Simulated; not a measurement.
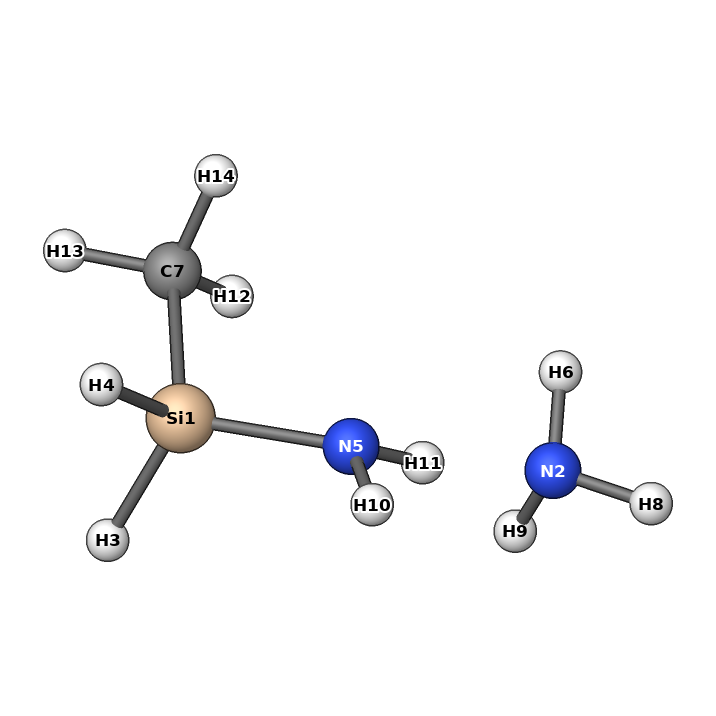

The questions are on Mulliken charges. The computed structure is the end point of a PBE0-D4/def2-TZVP optimisation. Method: RKS PBE0-D4/def2-TZVP.

Which atom carries the highest charge (most positive or least negative)?

Answer. Si1 (0.36 e).

And the lowest?

Answer. N2 (−0.73 e).

List the Mulliken charges.

| atom | value (e) |
| --- | --- |
| Si1 | 0.36 |
| N2 | −0.73 |
| H3 | −0.08 |
| H4 | −0.06 |
| N5 | −0.63 |
| H6 | 0.25 |
| C7 | −0.49 |
| H8 | 0.25 |
| H9 | 0.25 |
| H10 | 0.22 |
| H11 | 0.27 |
| H12 | 0.12 |
| H13 | 0.13 |
| H14 | 0.14 |

Mulliken values depend strongly on the basis set and can even reverse the polarity of a bond.

Time and hardware: the PBE0-D4/def2-TZVP vibrational analysis behind this (14 atoms in its input) needed 86 s of wall time on 8 threads of Arm Neoverse V1. The host was shared, and the program was a development build.
